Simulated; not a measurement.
# interstitial Cu in Si: molecular dynamics, part 2 of 3

Aim: see whether the interstitial stays in its void or moves on. The start is relaxed first. Runs: 180 steps of 2 fs at constant energy, with velocities drawn for 1200 K; 200 steps of 3 fs under a Nosé-Hoover thermostat at 840 K. The host cell (diamond) has 16 atoms, cell charge +1; the extra atom is the last.

DFT PBE, plane waves, PAW, scalar-relativistic, no spin polarisation. Earlier steps stand in the parts before.

**6. The trajectory**

The trajectory, every 7 steps (energies from step 0); msd is the mean square displacement from the start, the centre of mass held:

```csv
time (fs),T (K),potential energy change (meV/atom),total energy change (meV/atom),msd Cu (Å²),msd Si (Å²)
0.0,1200,0.0,0.00,0.000,0.000
14.0,598,73.8,0.50,0.002,0.016
28.0,588,74.8,0.35,0.007,0.037
42.0,738,56.4,0.21,0.013,0.059
56.0,387,99.4,0.41,0.023,0.087
70.0,429,94.0,0.28,0.044,0.102
84.0,397,98.1,0.38,0.076,0.104
98.0,507,84.6,0.35,0.106,0.093
112.0,596,73.8,0.27,0.126,0.079
126.0,504,85.1,0.39,0.134,0.066
140.0,663,65.6,0.29,0.126,0.053
154.0,676,64.1,0.34,0.106,0.045
168.0,657,66.3,0.29,0.080,0.044
182.0,521,83.1,0.40,0.051,0.048
196.0,652,66.9,0.29,0.025,0.048
210.0,650,67.2,0.32,0.022,0.048
224.0,548,79.7,0.39,0.048,0.048
238.0,687,62.7,0.30,0.091,0.044
252.0,693,62.1,0.34,0.141,0.046
266.0,665,65.4,0.33,0.187,0.056
280.0,614,71.7,0.36,0.220,0.072
294.0,589,74.7,0.36,0.240,0.090
308.0,597,73.7,0.31,0.258,0.107
322.0,481,87.9,0.40,0.288,0.120
336.0,584,75.2,0.32,0.336,0.123
350.0,658,66.3,0.32,0.398,0.120
360.0,613,71.7,0.36,0.442,0.118
```

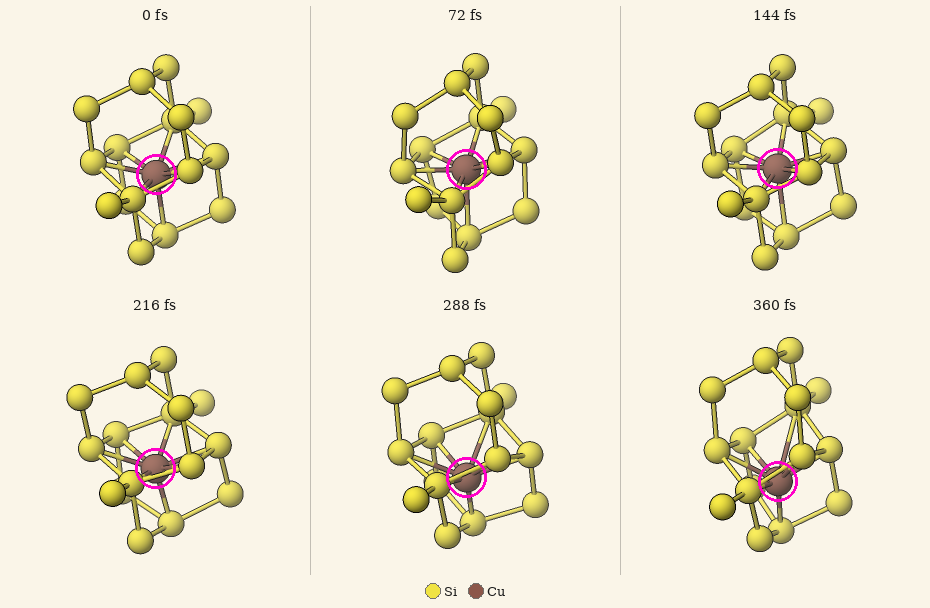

Six frames of the run, seen from a free direction. Each atom of the cell is drawn once, at one copy chosen for all pictures, so bonds across the cell's faces may be missing. Atoms are followed across the cell's faces. Sticks are the contacts of the first frame, kept unless stretched by 40 %.

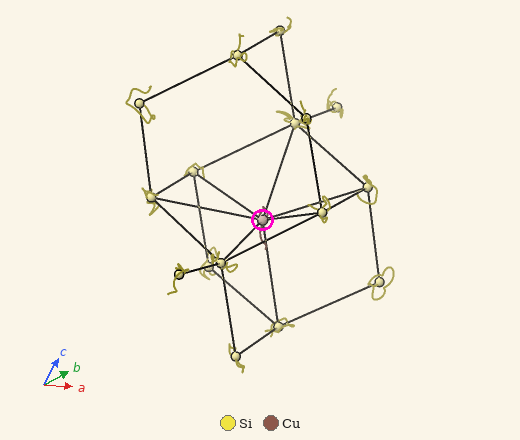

The track of every atom over the whole run, drawn from its starting place (pale balls).

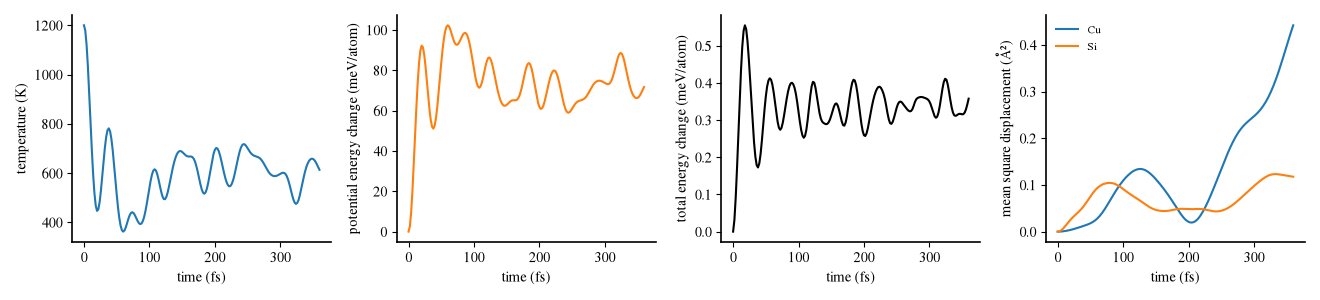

Traces against time; each panel has its own scale.

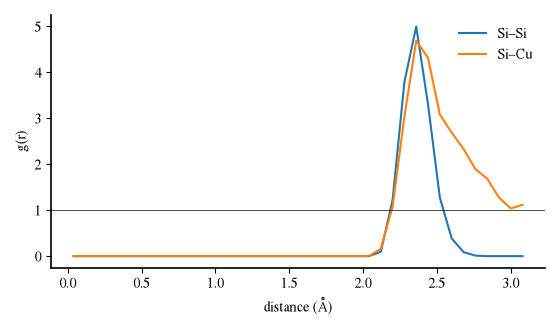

Pair distribution functions over the second half of the run, in bins of 0.08 Å, lightly smoothed, out to 3.1 Å.

First peaks of g(r) that rise above 1 (not always the tallest), and, where a minimum follows, the mean number of second-named atoms round a first-named one up to the next minimum:

```csv
pair,peak (Å),height,minimum (Å),neighbours
Si–Si,2.36,5.0,2.84,4.0
Si–Cu,2.36,4.7,-,-
```

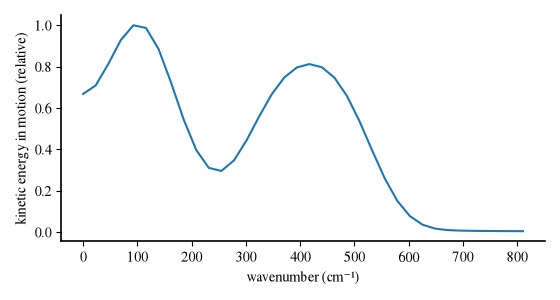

Power spectrum of the mass-weighted velocities; a run of 360 fs resolves no finer than about 190 cm⁻¹.

Maxima of the velocity power spectrum (cm⁻¹, relative height; resolution about 190 cm⁻¹): 90 (100), 420 (81).

**7. Snapshots as a file**

Extended XYZ, with forces in eV/Å:

```xyz
17
Lattice="0.000 5.430 5.430 5.430 0.000 5.430 5.430 5.430 0.000" Properties=species:S:1:pos:R:3:forces:R:3 pbc="T T T" time_fs=60.0 T=362 dE=1.7393
Si   -0.096    0.171   -0.403    1.665   -1.341    1.871
Si    1.237    1.555    1.085   -0.374    0.009    0.434
Si    3.035    2.632    0.048   -0.466    1.252   -0.037
Si    4.481    4.047    1.249   -0.625    0.480    0.279
Si    2.503    0.280    2.577    0.934    0.507   -0.002
Si    3.829    1.503    4.189   -1.576    1.630   -1.012
Si    5.475    2.786    2.991   -1.367    0.117   -0.840
Si    7.104    4.174    4.008   -0.786   -0.629    1.656
Si    0.002    2.870    2.708   -0.794   -0.989   -1.333
Si    1.320    3.949    4.122    1.550    0.818    0.545
Si    2.756    5.149    2.577    0.270   -0.050    0.340
Si    4.174    6.759    3.940    0.355   -1.055   -0.393
Si    2.499    2.711    5.835    0.615    0.526   -1.122
Si    4.005    4.301    6.910   -0.729   -1.199    0.048
Si    5.330    5.229    5.323    1.129    0.915   -0.246
Si    6.622    6.590    6.915   -0.343   -0.578   -0.709
Cu    7.237    7.069    9.132    0.543   -0.413    0.519
17
Lattice="0.000 5.430 5.430 5.430 0.000 5.430 5.430 5.430 0.000" Properties=species:S:1:pos:R:3:forces:R:3 pbc="T T T" time_fs=120.0 T=505 dE=1.4431
Si   -0.037    0.232   -0.141    0.402   -0.183   -0.476
Si    1.411    1.610    1.158   -0.676   -0.284    0.489
Si    2.937    2.862   -0.050    0.526   -0.227   -0.305
Si    4.297    4.167    1.323    1.106   -0.707   -0.922
Si    2.525    0.226    2.695    0.874    0.327   -0.361
Si    3.795    1.627    4.168   -0.058   -1.015    0.333
Si    5.360    2.678    2.844    0.253    1.071    0.305
Si    6.915    4.162    4.088   -0.973   -0.481    0.212
Si   -0.060    2.809    2.604   -0.252   -0.171   -0.909
Si    1.331    3.995    3.970   -0.559    0.579    1.470
Si    2.772    5.178    2.589   -0.541   -0.181    0.162
Si    4.325    6.493    3.737    0.060    0.817    1.197
Si    2.348    2.719    5.720    1.471    1.485   -1.588
Si    3.890    4.237    6.768   -1.133   -1.285    1.412
Si    5.353    5.284    5.484    1.232    1.145   -0.890
Si    6.685    6.686    6.975   -1.145   -1.437   -0.742
Cu    7.428    6.954    9.194   -0.588    0.549    0.615
17
Lattice="0.000 5.430 5.430 5.430 0.000 5.430 5.430 5.430 0.000" Properties=species:S:1:pos:R:3:forces:R:3 pbc="T T T" time_fs=180.0 T=534 dE=1.3835
Si    0.211    0.297    0.131   -0.879   -0.272   -1.758
Si    1.643    1.564    1.366    0.167    0.161    0.795
Si    2.909    2.920   -0.111   -0.419    0.158    0.499
Si    4.367    4.097    1.163   -0.249    0.622    0.980
Si    2.662   -0.014    2.836    0.151    0.083   -0.673
Si    4.054    1.421    4.041   -0.245   -1.276    1.167
Si    5.298    2.677    2.718    2.255    0.677   -0.637
Si    6.675    4.174    4.189   -0.594   -0.383   -0.296
Si   -0.074    2.669    2.565    0.013    0.385    0.136
Si    1.111    4.208    3.905    0.524   -0.499    0.400
Si    2.769    5.129    2.582    0.023    1.859   -0.373
Si    4.136    6.799    4.055    0.424   -1.361   -0.443
Si    2.559    2.765    5.156   -0.301    0.742    0.618
Si    3.833    3.980    6.767   -0.369   -0.263    0.298
Si    5.210    5.370    5.612    1.163    1.169   -0.532
Si    6.868    6.851    6.665   -0.771   -1.482    0.908
Cu    7.257    6.979    9.324   -0.893   -0.321   -1.090
17
Lattice="0.000 5.430 5.430 5.430 0.000 5.430 5.430 5.430 0.000" Properties=species:S:1:pos:R:3:forces:R:3 pbc="T T T" time_fs=240.0 T=704 dE=1.0310
Si    0.354    0.116   -0.002   -0.840    0.351    0.082
Si    1.478    1.427    1.607    0.800   -0.106   -0.648
Si    2.754    2.951    0.204   -0.113   -0.688   -0.263
Si    4.356    4.317    1.351   -0.884   -0.123   -1.133
Si    2.806   -0.216    2.803   -0.834    0.489   -0.278
Si    4.117    1.319    3.897    1.142    0.157    0.331
Si    5.512    2.792    2.537   -0.283   -0.845   -0.089
Si    6.633    4.113    4.140    0.998   -0.272    0.161
Si   -0.102    2.691    2.728    1.305    0.621    0.541
Si    1.450    4.223    3.871    0.063   -1.142   -0.200
Si    2.884    5.611    2.549   -0.504   -0.428   -0.016
Si    4.044    6.867    4.135   -0.616    0.461    0.979
Si    2.751    2.675    5.188    0.220    0.870   -0.578
Si    4.020    3.902    6.738   -0.424    0.304   -0.233
Si    5.280    5.415    5.504    0.057    0.035   -0.406
Si    6.871    6.795    6.478   -0.599    0.040    1.348
Cu    6.826    6.939    9.285    0.514    0.278    0.402
17
Lattice="0.000 5.430 5.430 5.430 0.000 5.430 5.430 5.430 0.000" Properties=species:S:1:pos:R:3:forces:R:3 pbc="T T T" time_fs=300.0 T=597 dE=1.2539
Si    0.211   -0.133   -0.179    0.202   -0.161    1.011
Si    1.255    1.245    1.600   -0.099   -0.738   -0.914
Si    2.519    2.689    0.293    0.652   -0.260   -1.033
Si    3.854    4.374    1.112    1.035   -0.059    0.587
Si    2.877   -0.036    2.664   -0.617   -0.890    0.323
Si    4.269    1.270    3.893   -0.034    1.272   -0.021
Si    5.410    2.961    2.334   -0.580   -0.369    0.516
Si    6.864    3.956    3.974   -0.127    1.253   -0.478
Si    0.113    2.774    2.855    0.313    0.977    0.337
Si    1.855    4.065    4.004   -1.070   -0.453    0.093
Si    2.775    5.803    2.658    0.589   -1.100   -0.087
Si    4.111    6.972    4.204   -0.502    0.303    0.245
Si    3.033    2.559    5.437   -0.244    0.409   -0.136
Si    4.243    4.062    6.806    0.491   -0.067   -0.873
Si    5.520    5.458    5.223   -0.480   -1.361    0.596
Si    6.718    6.831    6.598    0.554    0.982   -0.101
Cu    6.640    7.004    9.396   -0.083    0.263   -0.067
17
Lattice="0.000 5.430 5.430 5.430 0.000 5.430 5.430 5.430 0.000" Properties=species:S:1:pos:R:3:forces:R:3 pbc="T T T" time_fs=360.0 T=613 dE=1.2193
Si   -0.005   -0.223   -0.109    0.244    0.876    0.346
Si    1.347    1.170    1.365   -0.403    0.150   -0.695
Si    2.675    2.535   -0.056   -0.545   -0.074   -0.651
Si    3.747    4.078    1.126    0.253    1.673    1.081
Si    2.997    0.054    2.479   -0.677   -1.046    1.007
Si    4.147    1.436    3.927   -0.505   -0.546    0.804
Si    5.219    2.875    2.454    0.369    0.938   -0.564
Si    6.814    4.140    3.741    0.439    0.429    0.332
Si    0.332    2.724    2.803   -0.225   -0.301    0.076
Si    1.681    3.951    4.281   -1.073    0.692   -0.998
Si    2.722    5.475    2.869    0.618    0.764   -0.672
Si    4.297    6.878    4.129   -0.781   -0.428   -1.031
Si    3.096    2.777    5.537   -0.281   -1.317    0.970
Si    4.475    4.087    6.842    0.645    0.574   -0.811
Si    5.695    5.539    5.305    0.251   -1.118    0.801
Si    6.799    6.985    6.783    1.120   -0.483   -0.248
Cu    6.459    7.168    9.397    0.553   -0.781    0.252
```

On run 1: The temperature starts at 1200 K and averages 612 K in the second half, where it ranges from 475 to 718 K. About half is expected from a start at a minimum: kinetic energy passes into potential energy until both shares match. The total energy strays from its start by at most 0.56 meV/atom, 0.8 % of the mean kinetic energy, so a step of 2 fs is short enough over this time. No atom gets farther than 0.66 Å from its start, with the drift of the whole removed, against a typical distance of 2.3 Å between sites at the start. The interstitial Cu17 strays up to 0.76 Å from where this run began and ends 0.76 Å from it (the host's drift taken out), so it has kept its site.

**8. Run 2**

200 steps of 3 fs under a Nosé-Hoover thermostat at 840 K, starting from the last frame of an earlier run, with new velocities.

Contents of input.yaml:

```yaml
accuracy: low
crystal:
  lattice:
    - [0.0, 5.43, 5.43]
    - [5.43, 0.0, 5.43]
    - [5.43, 5.43, 0.0]
  atoms:
    - { symbol: Si, position: [-0.03013426, 0.01009146, -0.01102051] }
    - { symbol: Si, position: [0.10935086, 0.14199123, 0.10617626] }
    - { symbol: Si, position: [-0.0180521, 0.00770203, 0.48494289] }
    - { symbol: Si, position: [0.13415231, 0.0731359, 0.61689054] }
    - { symbol: Si, position: [-0.04270207, 0.49932373, 0.05264173] }
    - { symbol: Si, position: [0.11197516, 0.6113256, 0.15248701] }
    - { symbol: Si, position: [0.01010516, 0.44181591, 0.51929466] }
    - { symbol: Si, position: [0.09816965, 0.59076984, 0.6641643] }
    - { symbol: Si, position: [0.47837021, 0.03775371, 0.02331674] }
    - { symbol: Si, position: [0.60327865, 0.18506132, 0.12442925] }
    - { symbol: Si, position: [0.5175666, 0.0107277, 0.49064415] }
    - { symbol: Si, position: [0.61786405, 0.14247368, 0.64887963] }
    - { symbol: Si, position: [0.48048221, 0.53922361, 0.03102701] }
    - { symbol: Si, position: [0.59430147, 0.66573257, 0.15836543] }
    - { symbol: Si, position: [0.4742117, 0.50280966, 0.54591148] }
    - { symbol: Si, position: [0.64174129, 0.60746267, 0.64459205] }
    - { symbol: Cu, position: [0.93055511, 0.79996712, 0.38946623] }
total_charge: 1
basis:
  ecutwfc: 420.0
kpoints:
  mp_grid: { grid: [2, 2, 2] }
hamiltonian:
  xc: pbe
  pseudopotentials: { kind: paw, paw: { folder: soft_1 } }
scf:
  occupations: { method: fermi_dirac, width: 0.05 }
  lower_state_search: "off"
  max_iter: 76
md:
  timestep: 3.0
  n_steps: 200
  ensemble: nvt_nose_hoover
  temperature: 840.0
  initial_velocities: maxwell_boltzmann
  seed: 479902
  nose_hoover: { tau: 10.0, chain_length: 1 }
```

Run with:

```
> dft run input.yaml --threads 1 --pin off --max-ram 3072MiB --backend cpu --events-out ev --progress --plain --runs-dir out
```

What it wrote, shortened:

```text
Warning: md: disabling space-group detection — thermal motion breaks the input geometry's symmetry, so no spatial operation reduces the k-mesh or symmetrises the density; time reversal is kept, so that k and −k are solved as one point where they differ and the mesh holds both, and exact [...]
Warning: RAYON_NUM_THREADS=1 ignored (pool sized by the plan → 1); use --threads N
[...]
Pseudopotentials: kind: paw
Pseudopotential: Si, paw, valence charge 4, recommended cutoff 420 eV (normal), <dir>
Pseudopotential: Cu, paw, valence charge 19, recommended cutoff 420 eV (normal), <dir>
Functional definition: PBE
[...]
md step    18: t =    54.00 fs  T =   660.2 K  F+E_penalty+E_count = -16800.94480910 eV  E_kin = 1.365493 eV  conserved = -16799.60630305 eV  (4 SCF iters)
[...]
md step    27: t =    81.00 fs  T =   910.6 K  F+E_penalty+E_count = -16800.21136005 eV  E_kin = 1.883355 eV  conserved = -16799.60043467 eV  (7 SCF iters)
[...]
md step    36: t =   108.00 fs  T =   927.2 K  F+E_penalty+E_count = -16800.31662434 eV  E_kin = 1.917639 eV  conserved = -16799.59968943 eV  (5 SCF iters)
md step    37: t =   111.00 fs  T =   896.6 K  F+E_penalty+E_count = -16800.37951189 eV  E_kin = 1.854329 eV  conserved = -16799.59998271 eV  (5 SCF iters)
```

**9. More of the same log: dynamics from the last frame of the run before**

The log, continued, shortened:

```text
md step    38: t =   114.00 fs  T =   867.8 K  F+E_penalty+E_count = -16800.46596986 eV  E_kin = 1.794852 eV  conserved = -16799.60171490 eV  (4 SCF iters)
[...]
md step    54: t =   162.00 fs  T =   855.0 K  F+E_penalty+E_count = -16800.79953623 eV  E_kin = 1.768315 eV  conserved = -16799.60439792 eV  (5 SCF iters)
[...]
  atom   5  Si    -0.64670238    -0.08089280     0.92571492
  atom   6  Si     0.95291321     0.13597708     0.05967050
  atom   7  Si    -2.39012531     0.44598543    -1.39808649
  atom   8  Si     1.01990393     0.13909787     0.19808034
[...]
--- Band table (eV; the first three rows and the last of 8) ---
[...]
--- MD trajectory: 200 steps, t = 0.0 → 600.0 fs ---
  final state: T = 921.6 K   F+E_penalty+E_count = -16800.83875901 eV   E_kin = 1.905960 eV
  conserved energy: peak-to-peak 2.708e-2 eV (1.593e-3 eV/atom) over 600.0 fs
```

Run time: 17 min. Hardware: 1 thread of Intel Xeon Platinum 8488C (Sapphire Rapids), shared host; peak memory 0.75 GiB.

**10. What the atoms did**

One step in 11; energies are changes from step 0; msd is the mean square displacement from the start, the centre of mass held:

```csv
time (fs),T (K),potential energy change (meV/atom),conserved energy change (meV/atom),msd Cu (Å²),msd Si (Å²)
0.0,840,0.0,0.00,0.000,0.000
33.0,996,17.4,0.53,0.008,0.055
66.0,857,34.0,0.49,0.014,0.117
99.0,923,69.6,0.59,0.020,0.196
132.0,692,38.8,0.38,0.097,0.243
165.0,761,33.4,0.55,0.322,0.209
198.0,810,27.2,0.55,0.521,0.187
231.0,1002,10.3,0.01,0.526,0.210
264.0,923,23.9,0.21,0.467,0.226
297.0,929,52.7,0.72,0.411,0.241
330.0,869,23.5,0.16,0.419,0.219
363.0,886,47.5,0.33,0.418,0.182
396.0,857,25.5,0.35,0.455,0.169
429.0,1118,-3.5,-0.01,0.612,0.135
462.0,1012,10.7,0.00,0.685,0.139
495.0,848,65.8,0.94,0.594,0.169
528.0,916,37.1,0.20,0.385,0.188
561.0,1145,40.2,0.27,0.242,0.183
594.0,1202,21.5,0.42,0.275,0.159
600.0,922,30.1,0.34,0.314,0.152
```

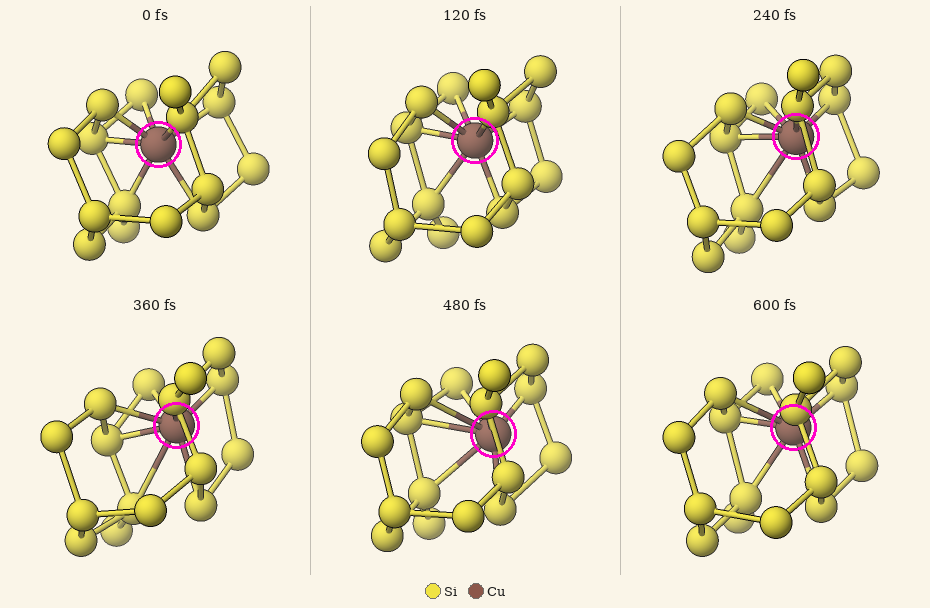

Six frames of the run, seen slightly off an axis. Each atom of the cell is drawn once, at one copy chosen for all pictures, so bonds across the cell's faces may be missing. Atoms are followed across the cell's faces. Sticks are the contacts of the first frame, kept unless stretched by 40 %.

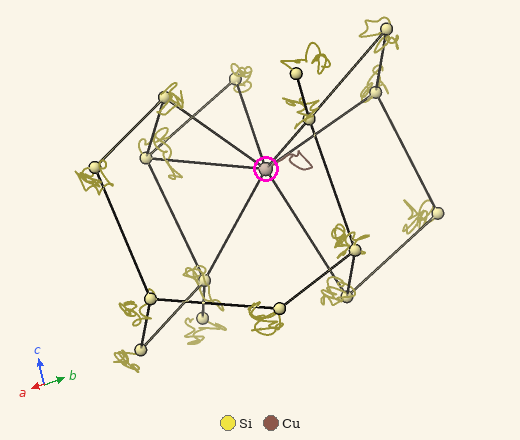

The track of every atom over the whole run, drawn from its starting place (pale balls).

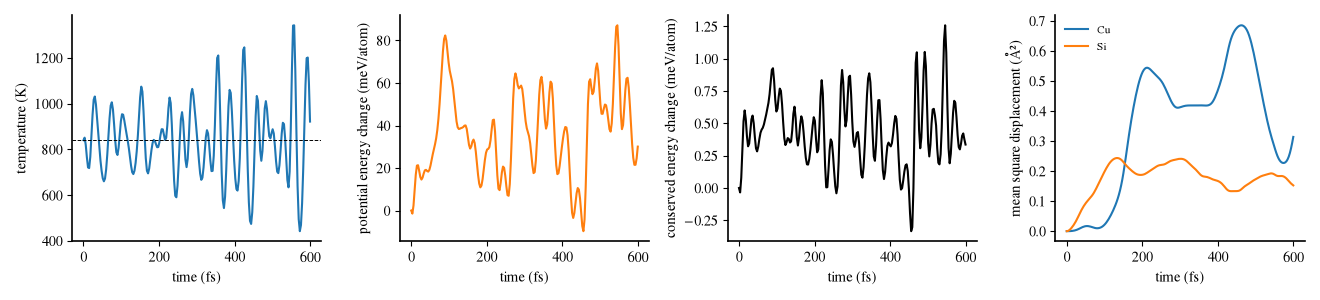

Time series of the run, each on its own scale. The dashed line is the set temperature.

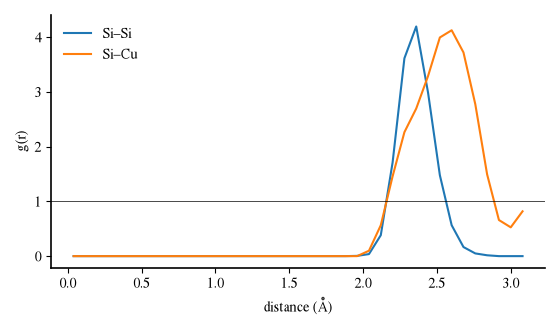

Pair distribution functions over the second half of the run, in bins of 0.08 Å, lightly smoothed, out to 3.1 Å.

First peaks of g(r) that rise above 1 (not always the tallest), and, where a minimum follows, the mean number of second-named atoms round a first-named one up to the next minimum:

```csv
pair,peak (Å),height,minimum (Å),neighbours
Si–Si,2.36,4.2,-,-
Si–Cu,2.60,4.1,-,-
```

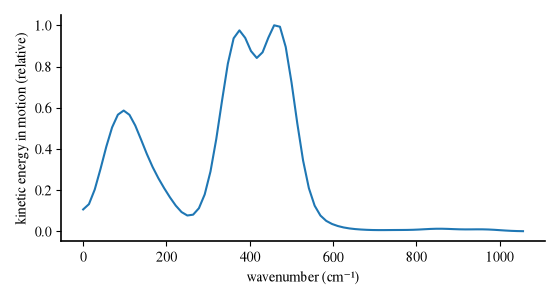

Power spectrum of the mass-weighted velocities; a run of 600 fs resolves no finer than about 110 cm⁻¹.

Maxima of the velocity power spectrum (cm⁻¹, relative height; resolution about 110 cm⁻¹): 100 (59), 380 (98), 460 (100).

(Continued in part 3 of 3.)
